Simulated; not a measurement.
# Distances in amorphous 95TeO₂–5Bi₂O₃ (mol %)

Amorphous 95TeO₂–5Bi₂O₃ (mol %) at 5.43 g/cm³. 124 atoms were held at 1800 K for 1 ps with the machine-learned potential MACE-MP-0b2 and cooled to 300 K within 6.6 ps, a quench that leaves the atoms little time to order. After that the atoms were relaxed with PBE in the fixed cell. The density was set from the start. g(r) compares the number of pairs at each distance with that of a uniform spread of atoms, here smoothed by 0.07 Å. Other pairs aren't drawn.

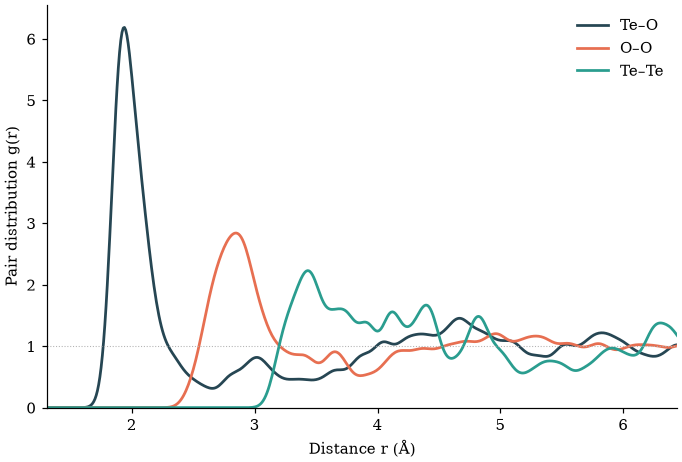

g(r) of Te–O peaks at 1.9 Å. Counted to 2.7 Å, a Te atom has 4.2 O neighbours on average, and 0.1 Å less or more makes that 4.1 or 4.4. The curves end at 6.4 Å, half the width of the periodic box.

Unless a measurement is named, the values are calculated.

The run (relaxation of atoms, PBE, Bi2Te19O41, 124 atoms, k-mesh 1×1×1, cutoff 420 eV) took 19 min on 4 threads of Arm Neoverse V2, shared host.
